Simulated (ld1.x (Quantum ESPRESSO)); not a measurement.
Run report: Bk, pseudopotential generation (part 2 of 2)

Continued. System: berkelium (Bk, Z = 97), core [Xe] 4f14 5d10, reference valence 5f9 6s2 6p6 6d0 7s1.5 7p0 (an ion of charge +0.5), valence charge 19. Method: ultrasoft potential, PBE, fully relativistic, made with ld1.x (Quantum ESPRESSO) 7.5.

**Output of the test run (extracts)**
```
     ---------------------- Testing the pseudopotential ----------------------

     Bk
     dirac relativistic calculation

     atomic number is 97.00   valence charge is 19.00
     dft =PBE   lsd =0 sic =0 latt =0  beta=0.20 tr2=1.0E-14
     mesh =1295 r(mesh) =  99.51307 xmin = -7.00 dx = 0.01250

     n l  j  nl             e AE (Ry)       e PS (Ry)    De AE-PS (Ry)
     4 3 2.5 5F   1( 3.86)       -0.54297       -0.54297        0.00000
     4 3 3.5 5F   1( 5.14)       -0.43603       -0.43603        0.00000
     1 0 0.5 6S   1( 2.00)       -4.21030       -4.21030       -0.00000
     2 1 0.5 6P   1( 2.00)       -2.66109       -2.66109       -0.00000
     2 1 1.5 6P   1( 4.00)       -1.77095       -1.77095        0.00000
     3 2 1.5 6D   1( 0.00)       -0.28781       -0.28781       -0.00000
     3 2 2.5 6D   1( 0.00)       -0.25103       -0.25103        0.00000
     2 0 0.5 7S   1( 1.50)       -0.47894       -0.47894        0.00000
     3 1 0.5 7P   1( 0.00)       -0.25733       -0.25733       -0.00000
     3 1 1.5 7P   1( 0.00)       -0.20017       -0.20017       -0.00000

     eps = 7.3E-15  iter =  4

     Etot =  -64458.072815 Ry,  -32229.036408 Ha, -876996.758024 eV
     Etotps =  -220.840659 Ry,    -110.420329 Ha,   -3004.690231 eV

     Ekin =      66.817006 Ry,      33.408503 Ha,     909.091676 eV
     Encl =    -454.050643 Ry,    -227.025322 Ha,   -6177.673713 eV
     Ehrt =     201.702797 Ry,     100.851398 Ha,    2744.306357 eV
     Ecxc =     -22.210525 Ry,     -11.105262 Ha,    -302.189587 eV
     Epseu=     -13.099293 Ry,      -6.549647 Ha,    -178.224964 eV

     ---------------------- End of pseudopotential test ----------------------

     ---------------------- Testing the pseudopotential ----------------------

     Bk
     dirac relativistic calculation

     atomic number is 97.00   valence charge is 19.00
     dft =PBE   lsd =0 sic =0 latt =0  beta=0.20 tr2=1.0E-14
     mesh =1295 r(mesh) =  99.51307 xmin = -7.00 dx = 0.01250

     n l  j  nl             e AE (Ry)       e PS (Ry)    De AE-PS (Ry)
     4 3 2.5 5F   1( 3.86)       -0.31494       -0.31471       -0.00023
     4 3 3.5 5F   1( 5.14)       -0.20820       -0.20802       -0.00018
     1 0 0.5 6S   1( 2.00)       -3.98062       -3.98091        0.00029
     2 1 0.5 6P   1( 2.00)       -2.43107       -2.43121        0.00015
     2 1 1.5 6P   1( 4.00)       -1.54138       -1.54135       -0.00002
     3 2 1.5 6D   1( 0.00)       -0.08655       -0.08658        0.00003
     3 2 2.5 6D   1( 0.00)       -0.05717       -0.05721        0.00004
     2 0 0.5 7S   1( 2.00)       -0.29071       -0.29073        0.00002
     3 1 0.5 7P   1( 0.00)       -0.09694       -0.09695        0.00001
     3 1 1.5 7P   1( 0.00)       -0.05727       -0.05726       -0.00001

     eps = 4.2E-15  iter = 14

     Etot =  -64458.264625 Ry,  -32229.132313 Ha, -876999.367730 eV
     Etotps =  -221.032477 Ry,    -110.516239 Ha,   -3007.300053 eV
     dEtot_ae =      -0.191810 Ry
     dEtot_ps =      -0.191818 Ry,   Delta E=       0.000008 Ry

     Ekin =      67.261392 Ry,      33.630696 Ha,     915.137858 eV
     Encl =    -458.402642 Ry,    -229.201321 Ha,   -6236.885669 eV
     Ehrt =     205.967411 Ry,     102.983705 Ha,    2802.329381 eV
     Ecxc =     -22.355887 Ry,     -11.177943 Ha,    -304.167335 eV
     Epseu=     -13.502751 Ry,      -6.751376 Ha,    -183.714287 eV

     ---------------------- End of pseudopotential test ----------------------

     ---------------------- Testing the pseudopotential ----------------------

     Bk
     dirac relativistic calculation

     atomic number is 97.00   valence charge is 19.00
     dft =PBE   lsd =0 sic =0 latt =0  beta=0.20 tr2=1.0E-14
     mesh =1295 r(mesh) =  99.51307 xmin = -7.00 dx = 0.01250

     n l  j  nl             e AE (Ry)       e PS (Ry)    De AE-PS (Ry)
     4 3 2.5 5F   1( 3.86)       -0.79190       -0.79235        0.00045
     4 3 3.5 5F   1( 5.14)       -0.68469       -0.68507        0.00038
     1 0 0.5 6S   1( 2.00)       -4.46131       -4.46114       -0.00017
     2 1 0.5 6P   1( 2.00)       -2.91220       -2.91215       -0.00006
     2 1 1.5 6P   1( 4.00)       -2.02085       -2.02094        0.00009
     3 2 1.5 6D   1( 0.00)       -0.50914       -0.50909       -0.00005
     3 2 2.5 6D   1( 0.00)       -0.46631       -0.46624       -0.00007
     2 0 0.5 7S   1( 1.00)       -0.68048       -0.68043       -0.00005
     3 1 0.5 7P   1( 0.00)       -0.43301       -0.43304        0.00003
     3 1 1.5 7P   1( 0.00)       -0.35911       -0.35913        0.00002

     eps = 4.2E-16  iter = 15

     Etot =  -64457.783479 Ry,  -32228.891739 Ha, -876992.821402 eV
     Etotps =  -220.551336 Ry,    -110.275668 Ha,   -3000.753794 eV
     dEtot_ae =       0.289336 Ry
     dEtot_ps =       0.289323 Ry,   Delta E=       0.000014 Ry

     Ekin =      66.129150 Ry,      33.064575 Ha,     899.732927 eV
     Encl =    -449.289266 Ry,    -224.644633 Ha,   -6112.891883 eV
     Ehrt =     197.157125 Ry,      98.578563 Ha,    2682.459341 eV
     Ecxc =     -22.055846 Ry,     -11.027923 Ha,    -300.085075 eV
     Epseu=     -12.492499 Ry,      -6.246249 Ha,    -169.969104 eV

     ---------------------- End of pseudopotential test ----------------------

     ---------------------- Testing the pseudopotential ----------------------

     Bk
     dirac relativistic calculation

     atomic number is 97.00   valence charge is 19.00
     dft =PBE   lsd =0 sic =0 latt =0  beta=0.20 tr2=1.0E-14
     mesh =1295 r(mesh) =  99.51307 xmin = -7.00 dx = 0.01250

     n l  j  nl             e AE (Ry)       e PS (Ry)    De AE-PS (Ry)
     4 3 2.5 5F   1( 3.86)       -1.34209       -1.34445        0.00237
     4 3 3.5 5F   1( 5.14)       -1.23418       -1.23628        0.00210
     1 0 0.5 6S   1( 2.00)       -5.01659       -5.01689        0.00030
     2 1 0.5 6P   1( 2.00)       -3.46654       -3.46698        0.00044
     2 1 1.5 6P   1( 4.00)       -2.56992       -2.57057        0.00065
     3 2 1.5 6D   1( 0.00)       -0.99912       -0.99907       -0.00005
     3 2 2.5 6D   1( 0.00)       -0.94527       -0.94512       -0.00015
     2 0 0.5 7S   1( 0.00)       -1.11625       -1.11602       -0.00023
     3 1 0.5 7P   1( 0.00)       -0.81430       -0.81508        0.00078
     3 1 1.5 7P   1( 0.00)       -0.70073       -0.70087        0.00014

     eps = 5.9E-15  iter = 16

     Etot =  -64456.887399 Ry,  -32228.443700 Ha, -876980.629617 eV
     Etotps =  -219.655385 Ry,    -109.827693 Ha,   -2988.563764 eV
     dEtot_ae =       1.185416 Ry
     dEtot_ps =       1.185273 Ry,   Delta E=       0.000143 Ry

     Ekin =      63.912928 Ry,      31.956464 Ha,     869.579680 eV
     Encl =    -438.724706 Ry,    -219.362353 Ha,   -5969.153718 eV
     Ehrt =     187.464774 Ry,      93.732387 Ha,    2550.588184 eV
     Ecxc =     -21.730964 Ry,     -10.865482 Ha,    -295.664823 eV
     Epseu=     -10.577417 Ry,      -5.288708 Ha,    -143.913087 eV

     ---------------------- End of pseudopotential test ----------------------
```

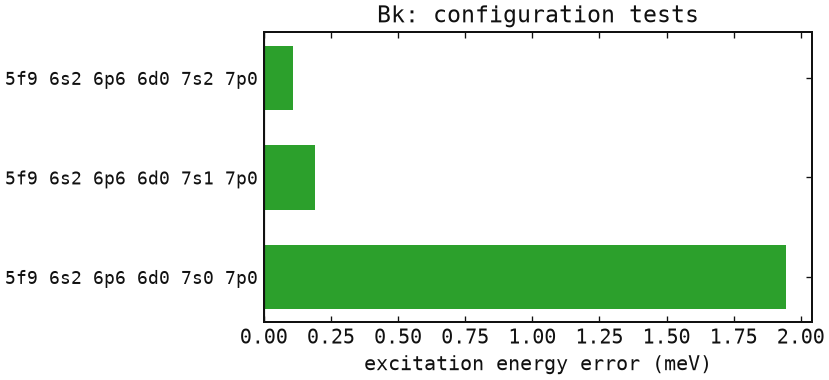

*Errors, all-electron minus pseudo, of the energies of valence configurations relative to the unpolarised reference 5f9 6s2 6p6 6d0 7s1.5 7p0. Not all tests gave a result: test run stopped at test 4 of 7 (negative rho).*

- Worst configuration: 5f9 6s2 6p6 6d0 7s0 7p0 (charge +2): the error is +1.9 meV on an all-electron energy of +16.13 eV relative to the reference, or 0.012 %.
- Errors in meV: 5f9 6s2 6p6 6d0 7s2 7p0: +0.1; 5f9 6s2 6p6 6d0 7s1 7p0: +0.2; 5f9 6s2 6p6 6d0 7s0 7p0: +1.9. The potential isn't sound: its overlap operator has a negative eigenvalue, -0.6. The s, p1/2 and p3/2 channels couldn't be tested for ghost states or cutoffs, since the overlap operator isn't positive definite there.

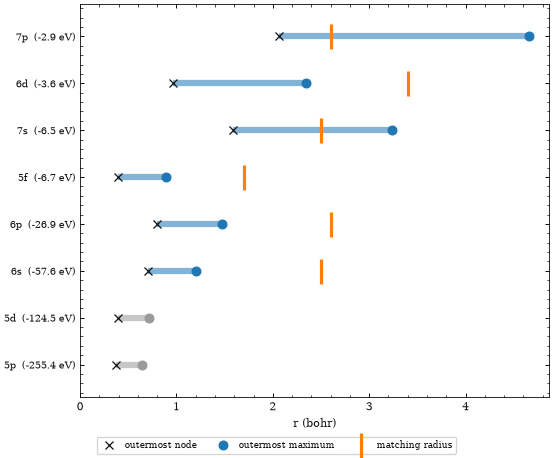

*Outer shells of the all-electron reference atom: each bar runs from the outermost node (or the nucleus) to the outermost maximum of u(r); the tick is the radius chosen for the pseudo-wave. Shells without a tick have no pseudo-wave of their own. Levels, nodes and maxima are from ld1.x, scalar-relativistic.*

- Radii against the shells: 6s: 2.50 bohr, outside the maximum; 6p: 2.60 bohr, outside the maximum; 5f: 1.70 bohr, outside the maximum; 7s: 2.50 bohr, between node and maximum; 6d: 3.40 bohr, outside the maximum; 7p: 2.60 bohr, between node and maximum.

**Key numbers**

- outcome: generated, but the overlap operator is not positive, so unusable
- configuration tests: test run stopped at test 4 of 7 (negative rho)
- lowest eigenvalue of the overlap operator S in a Bessel basis (separate test): -0.6 (p3/2 channel); it is negative, so in a basis up to 400 Ry S is not positive definite
- density cutoff estimated by the generator: 832 Ry
- largest excitation error among the tests solved: +1.9 meV (all-electron minus pseudo) for 5f9 6s2 6p6 6d0 7s0 7p0
- range over which the phases arctan(r u′/u) at the test radius agree within 0.05 rad (a looser test near the poles than one of phase shifts): p1/2: up to about 1.0 Ry; p3/2: between about -1.5 and 3.3 Ry; d3/2: over the whole range computed; d5/2: up to about 1.5 Ry; f5/2: over the whole range computed; f7/2: over the whole range computed; s: not judged
- hardware: 1 CPU thread, shared host
- wall time: 5.4 s

**Notes**

The s, p1/2 and p3/2 channels couldn't be tested for ghost states or cutoffs, since the overlap operator isn't positive definite there.
